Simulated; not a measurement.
## Run report: C$_{2}$H$_{5}$NSi, molecular dynamics (part 1 of 3)

The run: molecular dynamics of C$_{2}$H$_{5}$NSi. Method and program: RKS revPBE/def2-SVP.

It belongs to a series of runs on one base structure; here: dynamics from the highest image of the converged band. Figures and captions count atoms from 1; the log counts them from 0 in places.

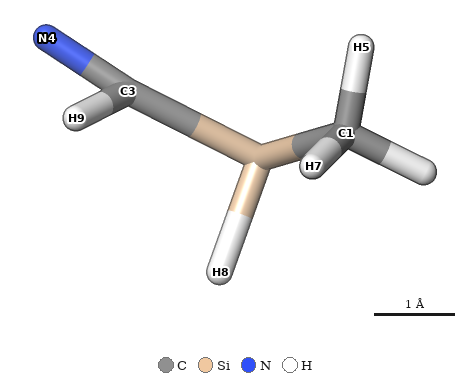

*The input geometry (stick view, seen at a tilt; atoms are numbered from 1 in the order of the input).*

Bond lengths as drawn: C–H 1.11 to 1.19 Å, C–N 1.23 Å, C–Si 1.91 to 1.94 Å and H–Si 1.53 Å.

## The input
```yaml
crystal:
  periodic: [false, false, false]
  atoms:
    - { symbol: C, position_ang: [-1.150351, 0.68094, -0.447405] }
    - { symbol: Si, position_ang: [0.00148, -0.842609, -0.764669] }
    - { symbol: C, position_ang: [0.99213, -0.999973, 0.862887] }
    - { symbol: "N", position_ang: [1.53641, -1.360611, 1.910107] }
    - { symbol: H, position_ang: [-1.871294, 0.470393, 0.368727] }
    - { symbol: H, position_ang: [-1.742798, 0.836961, -1.374139] }
    - { symbol: H, position_ang: [-0.617894, 1.627616, -0.225871] }
    - { symbol: H, position_ang: [1.160684, -0.29086, -1.593218] }
    - { symbol: H, position_ang: [1.691622, -0.121857, 1.263583] }
basis:
  gaussian: { orbitals: def2-SVP }
hamiltonian:
  xc: revpbe
md:
  timestep: 0.5
  n_steps: 200
  ensemble: nve
  temperature: 100.0
  initial_velocities: maxwell_boltzmann
  seed: 12726
```

Command:
```bash
dft run input.yaml --threads 2 --pin off --max-ram 3072MiB --backend cpu --events-out ev --progress --plain --runs-dir out
```

## The program's output
```
Engine: dft, x86_64-unknown-linux-gnu
Functional definition: revPBE
  parameter kappa = 1.245
  parameter beta = 0.06672455060314922
  exchange = pbe_x(kappa = kappa, mu = beta*pi^2/3)
  correlation = pbe_c(beta = beta)
974 factors; their error is unknown
mean field evaluation 1: about -11499.9735 eV, gradient 6.7e1 eV
mean field evaluation 2: about -11458.7696 eV, gradient 1.3e2 eV
mean field evaluation 4: about -11509.8429 eV, gradient 2.4e1 eV
mean field evaluation 8: about -11511.7770 eV, gradient 1.8e-1 eV
mean field evaluation 16: about -11511.7149 eV, gradient 1.1e-3 eV
mean field -11511.71491480 eV, -423.0477201983 hartree, gradient 3.5e-5 eV, S^2 0.000000; 0 other end points of the search recorded, 0 dependent functions left out
the calculation of the forces begins
reference -11511.71495412 eV, -423.0477216433 hartree; 19, 19 occupied and 66, 66 virtual orbitals, 974 factors
md step     0: t =     0.00 fs  T =   100.0 K  F+E_penalty+E_count = -11511.71491480 eV  E_kin = 0.090482 eV  conserved = -11511.62443280 eV  (31 SCF iters)
these checks for a lower state are left out or cut short: starts, cluster_reference, orbital_swaps, neighbouring_geometries, increment
974 factors; their error is unknown
mean field -11511.71277482 eV, -423.0476415556 hartree, gradient 1.2e-5 eV, S^2 0.000000; 0 other end points of the search recorded, 0 dependent functions left out
the calculation of the forces begins
reference -11511.71281413 eV, -423.0476429999 hartree; 19, 19 occupied and 66, 66 virtual orbitals, 974 factors
md step     1: t =     0.50 fs  T =    97.7 K  F+E_penalty+E_count = -11511.71277482 eV  E_kin = 0.088370 eV  conserved = -11511.62440466 eV  (33 SCF iters)
[... from here on the SCF iterations and repeated set-up lines of each step are left out, up to the last step ...]
md step     2: t =     1.00 fs  T =    91.2 K  F+E_penalty+E_count = -11511.70684806 eV  E_kin = 0.082534 eV  conserved = -11511.62431419 eV  (33 SCF iters)
md step     3: t =     1.50 fs  T =    82.2 K  F+E_penalty+E_count = -11511.69856855 eV  E_kin = 0.074382 eV  conserved = -11511.62418657 eV  (33 SCF iters)
md step     4: t =     2.00 fs  T =    72.8 K  F+E_penalty+E_count = -11511.68993908 eV  E_kin = 0.065877 eV  conserved = -11511.62406237 eV  (33 SCF iters)
md step     5: t =     2.50 fs  T =    65.1 K  F+E_penalty+E_count = -11511.68290042 eV  E_kin = 0.058917 eV  conserved = -11511.62398310 eV  (32 SCF iters)
md step     6: t =     3.00 fs  T =    60.5 K  F+E_penalty+E_count = -11511.67869630 eV  E_kin = 0.054724 eV  conserved = -11511.62397222 eV  (33 SCF iters)
md step     7: t =     3.50 fs  T =    59.1 K  F+E_penalty+E_count = -11511.67750724 eV  E_kin = 0.053481 eV  conserved = -11511.62402611 eV  (33 SCF iters)
md step     8: t =     4.00 fs  T =    60.1 K  F+E_penalty+E_count = -11511.67850699 eV  E_kin = 0.054391 eV  conserved = -11511.62411589 eV  (33 SCF iters)
md step     9: t =     4.50 fs  T =    62.0 K  F+E_penalty+E_count = -11511.68030200 eV  E_kin = 0.056100 eV  conserved = -11511.62420233 eV  (33 SCF iters)
md step    10: t =     5.00 fs  T =    63.3 K  F+E_penalty+E_count = -11511.68153497 eV  E_kin = 0.057282 eV  conserved = -11511.62425295 eV  (33 SCF iters)
md step    11: t =     5.50 fs  T =    63.2 K  F+E_penalty+E_count = -11511.68139262 eV  E_kin = 0.057140 eV  conserved = -11511.62425308 eV  (33 SCF iters)
md step    12: t =     6.00 fs  T =    61.5 K  F+E_penalty+E_count = -11511.67984463 eV  E_kin = 0.055637 eV  conserved = -11511.62420740 eV  (33 SCF iters)
md step    13: t =     6.50 fs  T =    59.1 K  F+E_penalty+E_count = -11511.67758254 eV  E_kin = 0.053448 eV  conserved = -11511.62413429 eV  (34 SCF iters)
md step    14: t =     7.00 fs  T =    57.1 K  F+E_penalty+E_count = -11511.67574003 eV  E_kin = 0.051683 eV  conserved = -11511.62405744 eV  (34 SCF iters)
md step    15: t =     7.50 fs  T =    56.9 K  F+E_penalty+E_count = -11511.67552183 eV  E_kin = 0.051523 eV  conserved = -11511.62399842 eV  (33 SCF iters)
md step    16: t =     8.00 fs  T =    59.6 K  F+E_penalty+E_count = -11511.67785911 eV  E_kin = 0.053887 eV  conserved = -11511.62397212 eV  (33 SCF iters)
md step    17: t =     8.50 fs  T =    65.4 K  F+E_penalty+E_count = -11511.68317041 eV  E_kin = 0.059186 eV  conserved = -11511.62398408 eV  (34 SCF iters)
md step    18: t =     9.00 fs  T =    74.3 K  F+E_penalty+E_count = -11511.69127060 eV  E_kin = 0.067240 eV  conserved = -11511.62403015 eV  (30 SCF iters)
md step    19: t =     9.50 fs  T =    85.5 K  F+E_penalty+E_count = -11511.70143775 eV  E_kin = 0.077341 eV  conserved = -11511.62409690 eV  (34 SCF iters)
md step    20: t =    10.00 fs  T =    97.8 K  F+E_penalty+E_count = -11511.71262715 eV  E_kin = 0.088463 eV  conserved = -11511.62416461 eV  (33 SCF iters)
md step    21: t =    10.50 fs  T =   110.1 K  F+E_penalty+E_count = -11511.72379410 eV  E_kin = 0.099584 eV  conserved = -11511.62420964 eV  (33 SCF iters)
md step    22: t =    11.00 fs  T =   121.6 K  F+E_penalty+E_count = -11511.73426601 eV  E_kin = 0.110055 eV  conserved = -11511.62421135 eV  (33 SCF iters)
md step    23: t =    11.50 fs  T =   132.5 K  F+E_penalty+E_count = -11511.74406392 eV  E_kin = 0.119905 eV  conserved = -11511.62415910 eV  (33 SCF iters)
md step    24: t =    12.00 fs  T =   143.7 K  F+E_penalty+E_count = -11511.75405870 eV  E_kin = 0.129999 eV  conserved = -11511.62405969 eV  (32 SCF iters)
md step    25: t =    12.50 fs  T =   156.9 K  F+E_penalty+E_count = -11511.76585978 eV  E_kin = 0.141921 eV  conserved = -11511.62393840 eV  (32 SCF iters)
md step    26: t =    13.00 fs  T =   174.2 K  F+E_penalty+E_count = -11511.78141632 eV  E_kin = 0.157583 eV  conserved = -11511.62383322 eV  (32 SCF iters)
md step    27: t =    13.50 fs  T =   197.4 K  F+E_penalty+E_count = -11511.80243078 eV  E_kin = 0.178650 eV  conserved = -11511.62378080 eV  (33 SCF iters)
md step    28: t =    14.00 fs  T =   227.7 K  F+E_penalty+E_count = -11511.82980001 eV  E_kin = 0.205999 eV  conserved = -11511.62380059 eV  (33 SCF iters)
md step    29: t =    14.50 fs  T =   264.6 K  F+E_penalty+E_count = -11511.86332045 eV  E_kin = 0.239434 eV  conserved = -11511.62388663 eV  (34 SCF iters)
md step    30: t =    15.00 fs  T =   307.0 K  F+E_penalty+E_count = -11511.90178484 eV  E_kin = 0.277775 eV  conserved = -11511.62401027 eV  (33 SCF iters)
md step    31: t =    15.50 fs  T =   352.9 K  F+E_penalty+E_count = -11511.94341736 eV  E_kin = 0.319283 eV  conserved = -11511.62413463 eV  (34 SCF iters)
md step    32: t =    16.00 fs  T =   400.3 K  F+E_penalty+E_count = -11511.98644008 eV  E_kin = 0.362209 eV  conserved = -11511.62423071 eV  (33 SCF iters)
md step    33: t =    16.50 fs  T =   447.9 K  F+E_penalty+E_count = -11512.02953162 eV  E_kin = 0.405246 eV  conserved = -11511.62428577 eV  (33 SCF iters)
md step    34: t =    17.00 fs  T =   494.8 K  F+E_penalty+E_count = -11512.07203182 eV  E_kin = 0.447726 eV  conserved = -11511.62430548 eV  (33 SCF iters)
md step    35: t =    17.50 fs  T =   541.1 K  F+E_penalty+E_count = -11512.11386815 eV  E_kin = 0.489561 eV  conserved = -11511.62430688 eV  (33 SCF iters)
md step    36: t =    18.00 fs  T =   586.8 K  F+E_penalty+E_count = -11512.15529200 eV  E_kin = 0.530981 eV  conserved = -11511.62431104 eV  (31 SCF iters)
md step    37: t =    18.50 fs  T =   632.4 K  F+E_penalty+E_count = -11512.19654458 eV  E_kin = 0.572208 eV  conserved = -11511.62433609 eV  (32 SCF iters)
md step    38: t =    19.00 fs  T =   677.7 K  F+E_penalty+E_count = -11512.23755910 eV  E_kin = 0.613165 eV  conserved = -11511.62439399 eV  (32 SCF iters)
md step    39: t =    19.50 fs  T =   722.0 K  F+E_penalty+E_count = -11512.27775996 eV  E_kin = 0.653271 eV  conserved = -11511.62448859 eV  (32 SCF iters)
md step    40: t =    20.00 fs  T =   764.1 K  F+E_penalty+E_count = -11512.31598807 eV  E_kin = 0.691372 eV  conserved = -11511.62461622 eV  (33 SCF iters)
md step    41: t =    20.50 fs  T =   802.1 K  F+E_penalty+E_count = -11512.35055144 eV  E_kin = 0.725785 eV  conserved = -11511.62476638 eV  (33 SCF iters)
md step    42: t =    21.00 fs  T =   833.8 K  F+E_penalty+E_count = -11512.37938961 eV  E_kin = 0.754466 eV  conserved = -11511.62492339 eV  (33 SCF iters)
md step    43: t =    21.50 fs  T =   856.8 K  F+E_penalty+E_count = -11512.40032880 eV  E_kin = 0.775261 eV  conserved = -11511.62506753 eV  (33 SCF iters)
md step    44: t =    22.00 fs  T =   868.9 K  F+E_penalty+E_count = -11512.41139446 eV  E_kin = 0.786215 eV  conserved = -11511.62517979 eV  (33 SCF iters)
md step    45: t =    22.50 fs  T =   868.5 K  F+E_penalty+E_count = -11512.41111182 eV  E_kin = 0.785864 eV  conserved = -11511.62524762 eV  (33 SCF iters)
md step    46: t =    23.00 fs  T =   854.8 K  F+E_penalty+E_count = -11512.39870627 eV  E_kin = 0.773436 eV  conserved = -11511.62527039 eV  (33 SCF iters)
md step    47: t =    23.50 fs  T =   827.6 K  F+E_penalty+E_count = -11512.37412306 eV  E_kin = 0.748863 eV  conserved = -11511.62526031 eV  (33 SCF iters)
md step    48: t =    24.00 fs  T =   787.6 K  F+E_penalty+E_count = -11512.33784307 eV  E_kin = 0.712604 eV  conserved = -11511.62523867 eV  (32 SCF iters)
md step    49: t =    24.50 fs  T =   735.3 K  F+E_penalty+E_count = -11512.29057303 eV  E_kin = 0.665352 eV  conserved = -11511.62522129 eV  (32 SCF iters)
md step    50: t =    25.00 fs  T =   671.8 K  F+E_penalty+E_count = -11512.23301895 eV  E_kin = 0.607815 eV  conserved = -11511.62520405 eV  (31 SCF iters)
md step    51: t =    25.50 fs  T =   597.7 K  F+E_penalty+E_count = -11512.16596518 eV  E_kin = 0.540812 eV  conserved = -11511.62515356 eV  (30 SCF iters)
md step    52: t =    26.00 fs  T =   514.7 K  F+E_penalty+E_count = -11512.09076454 eV  E_kin = 0.465746 eV  conserved = -11511.62501824 eV  (32 SCF iters)
md step    53: t =    26.50 fs  T =   425.9 K  F+E_penalty+E_count = -11512.01008007 eV  E_kin = 0.385326 eV  conserved = -11511.62475452 eV  (32 SCF iters)
md step    54: t =    27.00 fs  T =   336.1 K  F+E_penalty+E_count = -11511.92848927 eV  E_kin = 0.304131 eV  conserved = -11511.62435799 eV  (33 SCF iters)
md step    55: t =    27.50 fs  T =   252.7 K  F+E_penalty+E_count = -11511.85249507 eV  E_kin = 0.228612 eV  conserved = -11511.62388318 eV  (33 SCF iters)
md step    56: t =    28.00 fs  T =   183.7 K  F+E_penalty+E_count = -11511.78966056 eV  E_kin = 0.166223 eV  conserved = -11511.62343767 eV  (32 SCF iters)
md step    57: t =    28.50 fs  T =   136.9 K  F+E_penalty+E_count = -11511.74698154 eV  E_kin = 0.123839 eV  conserved = -11511.62314268 eV  (29 SCF iters)
md step    58: t =    29.00 fs  T =   117.1 K  F+E_penalty+E_count = -11511.72905688 eV  E_kin = 0.105972 eV  conserved = -11511.62308508 eV  (31 SCF iters)
md step    59: t =    29.50 fs  T =   125.4 K  F+E_penalty+E_count = -11511.73678683 eV  E_kin = 0.113508 eV  conserved = -11511.62327868 eV  (32 SCF iters)
md step    60: t =    30.00 fs  T =   158.6 K  F+E_penalty+E_count = -11511.76714174 eV  E_kin = 0.143479 eV  conserved = -11511.62366250 eV  (33 SCF iters)
md step    61: t =    30.50 fs  T =   209.9 K  F+E_penalty+E_count = -11511.81403842 eV  E_kin = 0.189905 eV  conserved = -11511.62413362 eV  (33 SCF iters)
md step    62: t =    31.00 fs  T =   271.1 K  F+E_penalty+E_count = -11511.86987963 eV  E_kin = 0.245292 eV  conserved = -11511.62458744 eV  (32 SCF iters)
md step    63: t =    31.50 fs  T =   334.0 K  F+E_penalty+E_count = -11511.92715299 eV  E_kin = 0.302204 eV  conserved = -11511.62494944 eV  (31 SCF iters)
md step    64: t =    32.00 fs  T =   391.7 K  F+E_penalty+E_count = -11511.97963288 eV  E_kin = 0.354451 eV  conserved = -11511.62518221 eV  (32 SCF iters)
md step    65: t =    32.50 fs  T =   439.6 K  F+E_penalty+E_count = -11512.02304691 eV  E_kin = 0.397770 eV  conserved = -11511.62527711 eV  (32 SCF iters)
md step    66: t =    33.00 fs  T =   475.3 K  F+E_penalty+E_count = -11512.05529808 eV  E_kin = 0.430055 eV  conserved = -11511.62524291 eV  (32 SCF iters)
md step    67: t =    33.50 fs  T =   498.8 K  F+E_penalty+E_count = -11512.07639060 eV  E_kin = 0.451291 eV  conserved = -11511.62509979 eV  (32 SCF iters)
md step    68: t =    34.00 fs  T =   512.0 K  F+E_penalty+E_count = -11512.08815006 eV  E_kin = 0.463273 eV  conserved = -11511.62487668 eV  (33 SCF iters)
md step    69: t =    34.50 fs  T =   518.5 K  F+E_penalty+E_count = -11512.09376887 eV  E_kin = 0.469155 eV  conserved = -11511.62461371 eV  (32 SCF iters)
md step    70: t =    35.00 fs  T =   522.6 K  F+E_penalty+E_count = -11512.09717750 eV  E_kin = 0.472821 eV  conserved = -11511.62435650 eV  (32 SCF iters)
md step    71: t =    35.50 fs  T =   528.5 K  F+E_penalty+E_count = -11512.10231721 eV  E_kin = 0.478170 eV  conserved = -11511.62414752 eV  (33 SCF iters)
md step    72: t =    36.00 fs  T =   539.8 K  F+E_penalty+E_count = -11512.11246380 eV  E_kin = 0.488449 eV  conserved = -11511.62401522 eV  (32 SCF iters)
md step    73: t =    36.50 fs  T =   559.0 K  F+E_penalty+E_count = -11512.12977680 eV  E_kin = 0.505811 eV  conserved = -11511.62396543 eV  (32 SCF iters)
md step    74: t =    37.00 fs  T =   587.1 K  F+E_penalty+E_count = -11512.15517642 eV  E_kin = 0.531187 eV  conserved = -11511.62398961 eV  (32 SCF iters)
md step    75: t =    37.50 fs  T =   623.8 K  F+E_penalty+E_count = -11512.18846735 eV  E_kin = 0.564391 eV  conserved = -11511.62407676 eV  (33 SCF iters)
md step    76: t =    38.00 fs  T =   667.8 K  F+E_penalty+E_count = -11512.22850422 eV  E_kin = 0.604273 eV  conserved = -11511.62423120 eV  (31 SCF iters)
md step    77: t =    38.50 fs  T =   716.9 K  F+E_penalty+E_count = -11512.27314629 eV  E_kin = 0.648665 eV  conserved = -11511.62448134 eV  (34 SCF iters)
md step    78: t =    39.00 fs  T =   767.0 K  F+E_penalty+E_count = -11512.31886997 eV  E_kin = 0.693996 eV  conserved = -11511.62487395 eV  (33 SCF iters)
md step    79: t =    39.50 fs  T =   812.0 K  F+E_penalty+E_count = -11512.36013637 eV  E_kin = 0.734689 eV  conserved = -11511.62544725 eV  (33 SCF iters)
md step    80: t =    40.00 fs  T =   843.0 K  F+E_penalty+E_count = -11512.38892506 eV  E_kin = 0.762746 eV  conserved = -11511.62617858 eV  (32 SCF iters)
md step    81: t =    40.50 fs  T =   849.1 K  F+E_penalty+E_count = -11512.39522366 eV  E_kin = 0.768314 eV  conserved = -11511.62691009 eV  (33 SCF iters)
md step    82: t =    41.00 fs  T =   820.3 K  F+E_penalty+E_count = -11512.36952554 eV  E_kin = 0.742230 eV  conserved = -11511.62729579 eV  (33 SCF iters)
md step    83: t =    41.50 fs  T =   752.7 K  F+E_penalty+E_count = -11512.30795708 eV  E_kin = 0.681076 eV  conserved = -11511.62688082 eV  (33 SCF iters)
md step    84: t =    42.00 fs  T =   655.6 K  F+E_penalty+E_count = -11512.21861024 eV  E_kin = 0.593164 eV  conserved = -11511.62544620 eV  (33 SCF iters)
md step    85: t =    42.50 fs  T =   553.2 K  F+E_penalty+E_count = -11512.12401348 eV  E_kin = 0.500529 eV  conserved = -11511.62348432 eV  (33 SCF iters)
md step    86: t =    43.00 fs  T =   476.6 K  F+E_penalty+E_count = -11512.05341034 eV  E_kin = 0.431230 eV  conserved = -11511.62218068 eV  (33 SCF iters)
md step    87: t =    43.50 fs  T =   445.8 K  F+E_penalty+E_count = -11512.02582686 eV  E_kin = 0.403360 eV  conserved = -11511.62246641 eV  (34 SCF iters)
md step    88: t =    44.00 fs  T =   456.5 K  F+E_penalty+E_count = -11512.03709992 eV  E_kin = 0.413042 eV  conserved = -11511.62405789 eV  (33 SCF iters)
md step    89: t =    44.50 fs  T =   484.0 K  F+E_penalty+E_count = -11512.06368142 eV  E_kin = 0.437899 eV  conserved = -11511.62578197 eV  (34 SCF iters)
md step    90: t =    45.00 fs  T =   500.0 K  F+E_penalty+E_count = -11512.07908822 eV  E_kin = 0.452383 eV  conserved = -11511.62670565 eV  (33 SCF iters)
md step    91: t =    45.50 fs  T =   487.5 K  F+E_penalty+E_count = -11512.06776941 eV  E_kin = 0.441095 eV  conserved = -11511.62667455 eV  (33 SCF iters)
md step    92: t =    46.00 fs  T =   444.5 K  F+E_penalty+E_count = -11512.02826152 eV  E_kin = 0.402223 eV  conserved = -11511.62603812 eV  (33 SCF iters)
md step    93: t =    46.50 fs  T =   379.6 K  F+E_penalty+E_count = -11511.96869035 eV  E_kin = 0.343477 eV  conserved = -11511.62521381 eV  (33 SCF iters)
md step    94: t =    47.00 fs  T =   305.3 K  F+E_penalty+E_count = -11511.90071421 eV  E_kin = 0.276242 eV  conserved = -11511.62447267 eV  (33 SCF iters)
md step    95: t =    47.50 fs  T =   233.6 K  F+E_penalty+E_count = -11511.83528900 eV  E_kin = 0.211363 eV  conserved = -11511.62392602 eV  (76 SCF iters)
md step    96: t =    48.00 fs  T =   173.7 K  F+E_penalty+E_count = -11511.78075273 eV  E_kin = 0.157173 eV  conserved = -11511.62357946 eV  (66 SCF iters)
md step    97: t =    48.50 fs  T =   131.7 K  F+E_penalty+E_count = -11511.74253112 eV  E_kin = 0.119138 eV  conserved = -11511.62339330 eV  (67 SCF iters)
md step    98: t =    49.00 fs  T =   110.8 K  F+E_penalty+E_count = -11511.72360349 eV  E_kin = 0.100280 eV  conserved = -11511.62332367 eV  (68 SCF iters)
md step    99: t =    49.50 fs  T =   112.5 K  F+E_penalty+E_count = -11511.72509450 eV  E_kin = 0.101749 eV  conserved = -11511.62334563 eV  (68 SCF iters)
md step   100: t =    50.00 fs  T =   136.1 K  F+E_penalty+E_count = -11511.74662836 eV  E_kin = 0.123168 eV  conserved = -11511.62346048 eV  (69 SCF iters)
md step   101: t =    50.50 fs  T =   179.7 K  F+E_penalty+E_count = -11511.78631763 eV  E_kin = 0.162623 eV  conserved = -11511.62369444 eV  (67 SCF iters)
md step   102: t =    51.00 fs  T =   239.1 K  F+E_penalty+E_count = -11511.84042155 eV  E_kin = 0.216336 eV  conserved = -11511.62408589 eV  (67 SCF iters)
md step   103: t =    51.50 fs  T =   307.4 K  F+E_penalty+E_count = -11511.90285194 eV  E_kin = 0.278186 eV  conserved = -11511.62466641 eV  (67 SCF iters)
md step   104: t =    52.00 fs  T =   375.1 K  F+E_penalty+E_count = -11511.96485130 eV  E_kin = 0.339429 eV  conserved = -11511.62542272 eV  (66 SCF iters)
md step   105: t =    52.50 fs  T =   430.1 K  F+E_penalty+E_count = -11512.01543002 eV  E_kin = 0.389194 eV  conserved = -11511.62623572 eV  (66 SCF iters)
md step   106: t =    53.00 fs  T =   460.4 K  F+E_penalty+E_count = -11512.04344039 eV  E_kin = 0.416623 eV  conserved = -11511.62681763 eV  (66 SCF iters)
md step   107: t =    53.50 fs  T =   459.0 K  F+E_penalty+E_count = -11512.04207387 eV  E_kin = 0.415347 eV  conserved = -11511.62672716 eV  (66 SCF iters)
```

Timing: the revPBE/def2-SVP dynamics run behind this (9 atoms in its input) took 3 min of wall time on 2 threads of AMD EPYC 7R43 (Zen 3), with a peak memory of 0.18 GiB. The host was shared, and the program was a development build.
